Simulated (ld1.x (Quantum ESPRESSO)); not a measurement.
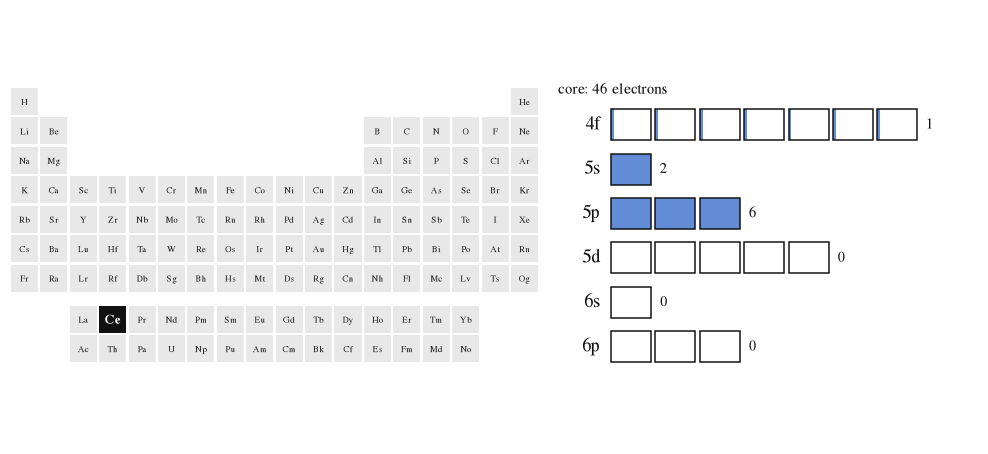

Left, the place of cerium in the periodic table; right, the valence shells of the reference configuration: a box for each of the 2l + 1 orbitals, shaded by the share of the shell that is filled, with the electron count at the right.

# Ce: pseudopotential generation (part 1 of 2)

- system: cerium (Ce, Z = 58), core [Kr] 4d10, reference valence 4f1 5s2 5p6 5d0 6s0 6p0 (an ion of charge +3), valence charge 12.
- method: RRKJ potential, PBE, scalar-relativistic, made with ld1.x (Quantum ESPRESSO) 7.5

### Input
```
 &input
   title='Ce', zed=58., rel=1, dft='PBE', iswitch=3,
   config='[Xe] 4f1 5d0 6s0 6p0',
   nld=4, rlderiv=3.95, eminld=-7.0, emaxld=5.0, deld=0.02
 /
 &inputp
   pseudotype=2, tm=.false., lloc=-1, rcloc=1.40,
   nlcc=.false.,
   file_pseudopw='Ce.UPF', file_wfcaegen='ae.wfc', file_wfcncgen='nc.wfc', file_beta='beta', file_chi='chi'
 /
4
5S  1  0   2.00   0.00  2.65  2.65  0.0
5P  2  1   6.00   0.00  2.00  2.00  0.0
5D  3  2   0.00   0.00  3.65  3.65  0.0
4F  4  3   1.00   0.00  1.65  1.65  0.0
 &test
   configts(1)='4f1 5s2 5p6 5d0 6s0 6p0'
 /
```

### Input of the test run
```
 &input
   title='Ce', zed=58., rel=1, dft='PBE', iswitch=2,
   config='[Xe] 4f1 5d0 6s0 6p0'
 /
 &test
   file_pseudo='Ce.UPF', nconf=8,
   configts(1)='4f1 5s2 5p6 5d0 6s0 6p0',
   configts(2)='4f1 5s2 5p6 5d1 6s2 6p0',
   configts(3)='4f1 5s2 5p6 5d1 6s1 6p0',
   configts(4)='4f1 5s2 5p6 5d1 6s0 6p0',
   configts(5)='4f1 5s2 5p5 5d1 6s2 6p0',
   configts(6)='4f1 5s2 5p6 5d0 6s2 6p1',
   configts(7)='4f2 5s2 5p6 5d1 6s0 6p0',
   configts(8)='4f0 5s2 5p6 5d0 6s0 6p0'
 /
```

Hardware: 1 CPU thread, shared host.

Command:
```bash
ld1.x < Ce.in > Ce.out
```

### The program's output
```
     Program LD1 v.7.5
     --------------------------- All-electron run ----------------------------

     Ce
     scalar relativistic calculation

     atomic number is 58.00
     dft =PBE   lsd =0 sic =0 latt =0  beta=0.20 tr2=1.0E-14
     Exchange-correlation= PBE
                           (   1   4   3   4   0   0   0)
     mesh =1255 r(mesh) = 100.94310 a.u. xmin = -7.00 dx = 0.01250
     1 Ry =  13.60569312 eV, c = 137.03599908

     n l     nl                  e(Ry)          e(Ha)          e(eV)
     1 0     1S 1( 2.00)     -2961.6230     -1480.8115    -40294.9340
     2 0     2S 1( 2.00)      -475.6617      -237.8309     -6471.7071
     2 1     2P 1( 6.00)      -426.1676      -213.0838     -5798.3059
     3 0     3S 1( 2.00)      -103.7869       -51.8935     -1412.0932
     3 1     3P 1( 6.00)       -88.0484       -44.0242     -1197.9601
     4 0     4S 1( 2.00)       -22.3784       -11.1892      -304.4740
     4 1     4P 1( 6.00)       -17.2410        -8.6205      -234.5753
     3 2     3D 1(10.00)       -65.7010       -32.8505      -893.9072
     5 0     5S 1( 2.00)        -4.6795        -2.3398       -63.6681
     5 1     5P 1( 6.00)        -3.3752        -1.6876       -45.9215
     4 2     4D 1(10.00)        -9.8479        -4.9240      -133.9881
     4 3     4F 1( 1.00)        -2.1054        -1.0527       -28.6453
     5 2     5D 1( 0.00)        -1.7391        -0.8696       -23.6617
     6 0     6S 1( 0.00)        -1.5199        -0.7599       -20.6787
     6 1     6P 1( 0.00)        -1.1825        -0.5913       -16.0891

     final scf error:  6.6E-16 reached in  24 iterations

     Etot =  -17718.250004 Ry,   -8859.125002 Ha, -241069.072228 eV

     Ekin =   18780.809650 Ry,    9390.404825 Ha,  255525.932703 eV
     Encl =  -42824.983104 Ry,  -21412.491552 Ha, -582663.578109 eV
     Eh   =    6743.096580 Ry,    3371.548290 Ha,   91744.502768 eV
     Exc  =    -417.173130 Ry,    -208.586565 Ha,   -5675.929590 eV

     normalization and overlap integrals

     s(1S/1S) =  1.000000  <r> =   0.0246  <r2> =    0.0008  r(max) =   0.0158
     s(2S/2S) =  1.000000  <r> =   0.1052  <r2> =    0.0131  r(max) =   0.0887
     s(2P/2P) =  1.000000  <r> =   0.0924  <r2> =    0.0104  r(max) =   0.0717
     s(3S/3S) =  1.000000  <r> =   0.2786  <r2> =    0.0887  r(max) =   0.2534
     s(3P/3P) =  1.000000  <r> =   0.2767  <r2> =    0.0887  r(max) =   0.2502
     s(4S/4S) =  1.000000  <r> =   0.6372  <r2> =    0.4580  r(max) =   0.5928
     s(4P/4P) =  1.000000  <r> =   0.6747  <r2> =    0.5173  r(max) =   0.6154
     s(3D/3D) =  1.000000  <r> =   0.2536  <r2> =    0.0758  r(max) =   0.2049
     s(5S/5S) =  1.000000  <r> =   1.5025  <r2> =    2.5287  r(max) =   1.3697
     s(5P/5P) =  1.000000  <r> =   1.7153  <r2> =    3.3119  r(max) =   1.5327
     s(4D/4D) =  1.000000  <r> =   0.7440  <r2> =    0.6417  r(max) =   0.6551
     s(4F/4F) =  1.000000  <r> =   1.0601  <r2> =    1.4419  r(max) =   0.7061
     s(5D/5D) =  1.000000  <r> =   2.3404  <r2> =    6.2430  r(max) =   1.9928
     s(6S/6S) =  1.000000  <r> =   3.3725  <r2> =   12.6310  r(max) =   3.1647
     s(6P/6P) =  1.000000  <r> =   3.9102  <r2> =   17.0197  r(max) =   3.6769

     ------------------------ End of All-electron run ------------------------

     --------------------- Generating NC pseudopotential ---------------------

      Generating local potential from pseudized AE potential:
      Matching radius rcloc =   1.4000

      Local pseudo, rcloc= 1.404 Estimated cut-off energy=    12.01 Ry

      Wfc   5S  rcut= 2.624  Estimated cut-off energy=       19.98 Ry
      This function has    0 nodes for 0 < r <    2.624

      Wfc   5P  rcut= 1.993  Estimated cut-off energy=       45.15 Ry
      This function has    0 nodes for 0 < r <    1.993

      Wfc   5D  rcut= 3.631  Estimated cut-off energy=       18.20 Ry
      This function has    0 nodes for 0 < r <    3.631

      Wfc   4F  rcut= 1.632  Estimated cut-off energy=      111.72 Ry
      This function has    0 nodes for 0 < r <    1.632

     ------------------- End of pseudopotential generation -------------------

     --------------------------- All-electron run ----------------------------

     Ce
     scalar relativistic calculation

     atomic number is 58.00
     dft =PBE   lsd =0 sic =0 latt =0  beta=0.20 tr2=1.0E-14
     Exchange-correlation= PBE
                           (   1   4   3   4   0   0   0)
     mesh =1255 r(mesh) = 100.94310 a.u. xmin = -7.00 dx = 0.01250
     1 Ry =  13.60569312 eV, c = 137.03599908

     n l     nl                  e(Ry)          e(Ha)          e(eV)
     1 0     1S 1( 2.00)     -2961.6230     -1480.8115    -40294.9340
     2 0     2S 1( 2.00)      -475.6617      -237.8309     -6471.7071
     2 1     2P 1( 6.00)      -426.1676      -213.0838     -5798.3059
     3 0     3S 1( 2.00)      -103.7869       -51.8935     -1412.0932
     3 1     3P 1( 6.00)       -88.0484       -44.0242     -1197.9601
     4 0     4S 1( 2.00)       -22.3784       -11.1892      -304.4740
     4 1     4P 1( 6.00)       -17.2410        -8.6205      -234.5753
     3 2     3D 1(10.00)       -65.7010       -32.8505      -893.9072
     5 0     5S 1( 2.00)        -4.6795        -2.3398       -63.6681
     5 1     5P 1( 6.00)        -3.3752        -1.6876       -45.9215
     4 2     4D 1(10.00)        -9.8479        -4.9240      -133.9881
     4 3     4F 1( 1.00)        -2.1054        -1.0527       -28.6453
     5 2     5D 1( 0.00)        -1.7391        -0.8696       -23.6617
     6 0     6S 1( 0.00)        -1.5199        -0.7599       -20.6787
     6 1     6P 1( 0.00)        -1.1825        -0.5913       -16.0891

     final scf error:  6.6E-16 reached in  24 iterations

     Etot =  -17718.250004 Ry,   -8859.125002 Ha, -241069.072228 eV

     Ekin =   18780.809650 Ry,    9390.404825 Ha,  255525.932703 eV
     Encl =  -42824.983104 Ry,  -21412.491552 Ha, -582663.578109 eV
     Eh   =    6743.096580 Ry,    3371.548290 Ha,   91744.502768 eV
     Exc  =    -417.173130 Ry,    -208.586565 Ha,   -5675.929590 eV

     normalization and overlap integrals

     s(1S/1S) =  1.000000  <r> =   0.0246  <r2> =    0.0008  r(max) =   0.0158
     s(2S/2S) =  1.000000  <r> =   0.1052  <r2> =    0.0131  r(max) =   0.0887
     s(2P/2P) =  1.000000  <r> =   0.0924  <r2> =    0.0104  r(max) =   0.0717
     s(3S/3S) =  1.000000  <r> =   0.2786  <r2> =    0.0887  r(max) =   0.2534
     s(3P/3P) =  1.000000  <r> =   0.2767  <r2> =    0.0887  r(max) =   0.2502
     s(4S/4S) =  1.000000  <r> =   0.6372  <r2> =    0.4580  r(max) =   0.5928
     s(4P/4P) =  1.000000  <r> =   0.6747  <r2> =    0.5173  r(max) =   0.6154
     s(3D/3D) =  1.000000  <r> =   0.2536  <r2> =    0.0758  r(max) =   0.2049
     s(5S/5S) =  1.000000  <r> =   1.5025  <r2> =    2.5287  r(max) =   1.3697
     s(5P/5P) =  1.000000  <r> =   1.7153  <r2> =    3.3119  r(max) =   1.5327
     s(4D/4D) =  1.000000  <r> =   0.7440  <r2> =    0.6417  r(max) =   0.6551
     s(4F/4F) =  1.000000  <r> =   1.0601  <r2> =    1.4419  r(max) =   0.7061
     s(5D/5D) =  1.000000  <r> =   2.3404  <r2> =    6.2430  r(max) =   1.9928
     s(6S/6S) =  1.000000  <r> =   3.3725  <r2> =   12.6310  r(max) =   3.1647
     s(6P/6P) =  1.000000  <r> =   3.9102  <r2> =   17.0197  r(max) =   3.6769

     ------------------------ End of All-electron run ------------------------

     Computing logarithmic derivative in   3.93860

       Warning: n=2, l=0 expected 1 nodes, found 2
       Setting wfc to zero for this iteration
       (This warning will only be printed once per wavefunction)

     Computing logarithmic derivative in   3.93860
     Computing the partial wave expansion
     R is outside the sphere for l=    0 j= 0.00
     R is outside the sphere for l=    1 j= 0.00
     R is outside the sphere for l=    2 j= 0.00
     R is outside the sphere for l=    3 j= 0.00

     ---------------------- Testing the pseudopotential ----------------------

     Ce
     scalar relativistic calculation

     atomic number is 58.00   valence charge is 12.00
     dft =PBE   lsd =0 sic =0 latt =0  beta=0.20 tr2=1.0E-14
     mesh =1255 r(mesh) = 100.94310 xmin = -7.00 dx = 0.01250

     n l     nl             e AE (Ry)        e PS (Ry)    De AE-PS (Ry)
     4 3     4F   1( 1.00)       -2.10539       -2.10539        0.00000
     1 0     5S   1( 2.00)       -4.67952       -4.67952       -0.00000
     2 1     5P   1( 6.00)       -3.37517       -3.37517        0.00000
     3 2     5D   1( 0.00)       -1.73911       -1.73911        0.00000
     2 0     6S   1( 0.00)       -1.51986       -1.51986        0.00000
     3 1     6P   1( 0.00)       -1.18253       -1.19573        0.01320  !

     eps = 6.4E-16  iter =  4

     Etot =  -17718.250004 Ry,   -8859.125002 Ha, -241069.072228 eV
     Etotps =   -74.493899 Ry,     -37.246950 Ha,   -1013.541133 eV

     Ekin =      30.298392 Ry,      15.149196 Ha,     412.230630 eV
     Encl =    -152.463081 Ry,     -76.231541 Ha,   -2074.365898 eV
     Ehrt =      45.287580 Ry,      22.643790 Ha,     616.168915 eV
     Ecxc =      -8.432984 Ry,      -4.216492 Ha,    -114.736590 eV
     Epseu=      10.816194 Ry,       5.408097 Ha,     147.161811 eV

     ---------------------- End of pseudopotential test ----------------------
```

### Output of the test run (extracts)
```
     ---------------------- Testing the pseudopotential ----------------------

     Ce
     scalar relativistic calculation

     atomic number is 58.00   valence charge is 12.00
     dft =PBE   lsd =0 sic =0 latt =0  beta=0.20 tr2=1.0E-14
     mesh =1255 r(mesh) = 100.94310 xmin = -7.00 dx = 0.01250

     n l     nl             e AE (Ry)        e PS (Ry)    De AE-PS (Ry)
     4 3     4F   1( 1.00)       -2.10539       -2.10539        0.00000
     1 0     5S   1( 2.00)       -4.67952       -4.67952       -0.00000
     2 1     5P   1( 6.00)       -3.37517       -3.37517        0.00000
     3 2     5D   1( 0.00)       -1.73911       -1.73911        0.00000
     2 0     6S   1( 0.00)       -1.51986       -1.51986        0.00000
     3 1     6P   1( 0.00)       -1.18253       -1.19573        0.01320  !

     eps = 9.4E-15  iter = 19

     Etot =  -17718.250004 Ry,   -8859.125002 Ha, -241069.072228 eV
     Etotps =   -74.493900 Ry,     -37.246950 Ha,   -1013.541137 eV

     Ekin =      30.298392 Ry,      15.149196 Ha,     412.230626 eV
     Encl =    -152.463082 Ry,     -76.231541 Ha,   -2074.365902 eV
     Ehrt =      45.287580 Ry,      22.643790 Ha,     616.168916 eV
     Ecxc =      -8.432984 Ry,      -4.216492 Ha,    -114.736590 eV
     Epseu=      10.816194 Ry,       5.408097 Ha,     147.161812 eV

     ---------------------- End of pseudopotential test ----------------------

     ---------------------- Testing the pseudopotential ----------------------

     Ce
     scalar relativistic calculation

     atomic number is 58.00   valence charge is 12.00
     dft =PBE   lsd =0 sic =0 latt =0  beta=0.20 tr2=1.0E-14
     mesh =1255 r(mesh) = 100.94310 xmin = -7.00 dx = 0.01250

     n l     nl             e AE (Ry)        e PS (Ry)    De AE-PS (Ry)
     4 3     4F   1( 1.00)       -0.39554       -1.09073        0.69519  !
     1 0     5S   1( 2.00)       -2.98328       -3.72286        0.73957  !
     2 1     5P   1( 6.00)       -1.70700       -3.27144        1.56445  !
     3 2     5D   1( 1.00)       -0.22482       -0.32628        0.10146  !
     2 0     6S   1( 2.00)       -0.27522       -0.27522        0.00000
     3 1     6P   1( 0.00)       -0.09909       -0.09909        0.00000

     eps = 9.0E-15  iter = 32

     Etot =  -17720.920199 Ry,   -8860.460100 Ha, -241105.402089 eV
     Etotps =   -29.041805 Ry,     -14.520903 Ha,    -395.133890 eV
     dEtot_ae =      -2.670196 Ry
     dEtot_ps =      45.452094 Ry,   Delta E=     -48.122290 Ry

     Ekin =     -29.041805 Ry,     -14.520903 Ha,    -395.133890 eV
     Encl =       0.000000 Ry,       0.000000 Ha,       0.000000 eV
     Ehrt =       0.000000 Ry,       0.000000 Ha,       0.000000 eV
     Ecxc =       0.000000 Ry,       0.000000 Ha,       0.000000 eV

     ---------------------- End of pseudopotential test ----------------------

     ---------------------- Testing the pseudopotential ----------------------

     Ce
     scalar relativistic calculation

     atomic number is 58.00   valence charge is 12.00
     dft =PBE   lsd =0 sic =0 latt =0  beta=0.20 tr2=1.0E-14
     mesh =1255 r(mesh) = 100.94310 xmin = -7.00 dx = 0.01250

     n l     nl             e AE (Ry)        e PS (Ry)    De AE-PS (Ry)
     4 3     4F   1( 1.00)       -0.82941       -1.34876        0.51936  !
     1 0     5S   1( 2.00)       -3.41721       -3.93097        0.51375  !
     2 1     5P   1( 6.00)       -2.13984       -2.64604        0.50621  !
     3 2     5D   1( 1.00)       -0.62936       -1.09749        0.46813  !
     2 0     6S   1( 1.00)       -0.62399       -0.62399        0.00000
     3 1     6P   1( 0.00)       -0.40113       -0.20004       -0.20110  !

     eps = 4.9E-15  iter = 21

     Etot =  -17720.474066 Ry,   -8860.237033 Ha, -241099.332135 eV
     Etotps =   -76.531113 Ry,     -38.265556 Ha,   -1041.258834 eV
     dEtot_ae =      -2.224062 Ry
     dEtot_ps =      -2.037213 Ry,   Delta E=      -0.186849 Ry

     Ekin =      30.790681 Ry,      15.395341 Ha,     418.928558 eV
     Encl =    -161.499357 Ry,     -80.749679 Ha,   -2197.310691 eV
     Ehrt =      52.419217 Ry,      26.209608 Ha,     713.199776 eV
     Ecxc =      -9.052445 Ry,      -4.526223 Ha,    -123.164792 eV
     Epseu=      10.810792 Ry,       5.405396 Ha,     147.088316 eV

     ---------------------- End of pseudopotential test ----------------------

     ---------------------- Testing the pseudopotential ----------------------

     Ce
     scalar relativistic calculation

     atomic number is 58.00   valence charge is 12.00
     dft =PBE   lsd =0 sic =0 latt =0  beta=0.20 tr2=1.0E-14
     mesh =1255 r(mesh) = 100.94310 xmin = -7.00 dx = 0.01250

     n l     nl             e AE (Ry)        e PS (Ry)    De AE-PS (Ry)
     4 3     4F   1( 1.00)       -1.33614       -1.34876        0.01262  !
     1 0     5S   1( 2.00)       -3.92280       -3.93097        0.00816  !
     2 1     5P   1( 6.00)       -2.64115       -2.64604        0.00490
     3 2     5D   1( 1.00)       -1.09179       -1.09749        0.00570  !
     2 0     6S   1( 0.00)       -1.01157       -1.01157        0.00000
     3 1     6P   1( 0.00)       -0.74086       -0.74709        0.00623  !

     eps = 2.7E-15  iter = 17

     Etot =  -17719.659619 Ry,   -8859.829810 Ha, -241088.251027 eV
     Etotps =   -75.907117 Ry,     -37.953558 Ha,   -1032.768937 eV
     dEtot_ae =      -1.409616 Ry
     dEtot_ps =      -1.413217 Ry,   Delta E=       0.003602 Ry

     Ekin =      31.414677 Ry,      15.707338 Ha,     427.418450 eV
     Encl =    -161.499356 Ry,     -80.749678 Ha,   -2197.310678 eV
     Ehrt =      52.419216 Ry,      26.209608 Ha,     713.199772 eV
     Ecxc =      -9.052445 Ry,      -4.526223 Ha,    -123.164791 eV
     Epseu=      10.810791 Ry,       5.405396 Ha,     147.088310 eV

     ---------------------- End of pseudopotential test ----------------------

     ---------------------- Testing the pseudopotential ----------------------

     Ce
     scalar relativistic calculation

     atomic number is 58.00   valence charge is 12.00
     dft =PBE   lsd =0 sic =0 latt =0  beta=0.20 tr2=1.0E-14
     mesh =1255 r(mesh) = 100.94310 xmin = -7.00 dx = 0.01250

     n l     nl             e AE (Ry)        e PS (Ry)    De AE-PS (Ry)
     4 3     4F   1( 1.00)       -1.17191       -0.46131       -0.71060  !
     1 0     5S   1( 2.00)       -3.72007       -4.08738        0.36731  !
     2 1     5P   1( 5.00)       -2.41022       -7.51630        5.10608  !
     3 2     5D   1( 1.00)       -0.80860       -1.15582        0.34722  !
     2 0     6S   1( 2.00)       -0.72126       -0.72126        0.00000
     3 1     6P   1( 0.00)       -0.46558       -0.46558        0.00000

     eps = 3.4E-15  iter = 38

     Etot =  -17718.872499 Ry,   -8859.436250 Ha, -241077.541711 eV
     Etotps =   -62.190054 Ry,     -31.095027 Ha,    -846.138793 eV
     dEtot_ae =      -0.622495 Ry
     dEtot_ps =      12.303845 Ry,   Delta E=     -12.926341 Ry

     Ekin =       1.360514 Ry,       0.680257 Ha,      18.510741 eV
     Encl =     -84.713734 Ry,     -42.356867 Ha,   -1152.589069 eV
     Ehrt =      14.614189 Ry,       7.307094 Ha,     198.836165 eV
     Ecxc =      -4.275534 Ry,      -2.137767 Ha,     -58.171607 eV
     Epseu=      10.824511 Ry,       5.412256 Ha,     147.274977 eV

     ---------------------- End of pseudopotential test ----------------------

     ---------------------- Testing the pseudopotential ----------------------

     Ce
     scalar relativistic calculation

     atomic number is 58.00   valence charge is 12.00
     dft =PBE   lsd =0 sic =0 latt =0  beta=0.20 tr2=1.0E-14
     mesh =1255 r(mesh) = 100.94310 xmin = -7.00 dx = 0.01250

     n l     nl             e AE (Ry)        e PS (Ry)    De AE-PS (Ry)
     4 3     4F   1( 1.00)       -0.62029       -0.09697       -0.52333  !
     1 0     5S   1( 2.00)       -3.20526       -2.94434       -0.26093  !
     2 1     5P   1( 6.00)       -1.91541       -2.37694        0.46153  !
     3 2     5D   1( 0.00)       -0.37324       -0.37324        0.00000
     2 0     6S   1( 2.00)       -0.36496       -0.10949       -0.25547  !
     3 1     6P   1( 1.00)       -0.16014       -0.00002       -0.16013  !

     eps = 1.0E-16  iter = 17

     Etot =  -17720.751520 Ry,   -8860.375760 Ha, -241103.107094 eV
     Etotps =   -20.466287 Ry,     -10.233143 Ha,    -278.458016 eV
     dEtot_ae =      -2.501517 Ry
     dEtot_ps =      54.027613 Ry,   Delta E=     -56.529129 Ry

     Ekin =     -20.466287 Ry,     -10.233143 Ha,    -278.458016 eV
     Encl =       0.000000 Ry,       0.000000 Ha,       0.000000 eV
     Ehrt =       0.000000 Ry,       0.000000 Ha,       0.000000 eV
     Ecxc =       0.000000 Ry,       0.000000 Ha,       0.000000 eV

     ---------------------- End of pseudopotential test ----------------------

     ---------------------- Testing the pseudopotential ----------------------

     Ce
     scalar relativistic calculation

     atomic number is 58.00   valence charge is 12.00
     dft =PBE   lsd =0 sic =0 latt =0  beta=0.20 tr2=1.0E-14
     mesh =1255 r(mesh) = 100.94310 xmin = -7.00 dx = 0.01250

     n l     nl             e AE (Ry)        e PS (Ry)    De AE-PS (Ry)
     4 3     4F   1( 2.00)       -0.33650       -0.35524        0.01874  !
     1 0     5S   1( 2.00)       -3.04833       -3.00763       -0.04069  !
     2 1     5P   1( 6.00)       -1.82651       -1.82017       -0.00634  !
     3 2     5D   1( 1.00)       -0.45360       -0.45802        0.00442
     2 0     6S   1( 0.00)       -0.52518       -0.52518        0.00000
     3 1     6P   1( 0.00)       -0.33358       -0.33210       -0.00149

     eps = 1.4E-15  iter = 24

     Etot =  -17720.470399 Ry,   -8860.235200 Ha, -241099.282245 eV
     Etotps =   -76.736468 Ry,     -38.368234 Ha,   -1044.052831 eV
     dEtot_ae =      -2.220395 Ry
     dEtot_ps =      -2.242568 Ry,   Delta E=       0.022173 Ry

     Ekin =      42.604972 Ry,      21.302486 Ha,     579.670172 eV
     Encl =    -177.009307 Ry,     -88.504654 Ha,   -2408.334315 eV
     Ehrt =      61.586552 Ry,      30.793276 Ha,     837.927731 eV
     Ecxc =      -9.885502 Ry,      -4.942751 Ha,    -134.499112 eV
     Epseu=       5.966818 Ry,       2.983409 Ha,      81.182693 eV

     ---------------------- End of pseudopotential test ----------------------
```

(Continued in part 2.) Outcome of the run: generated, with a ghost state; ld1.x warns of wrong node counts.

Cost: the run behind this took 2.6 s on one thread (processor not recorded).
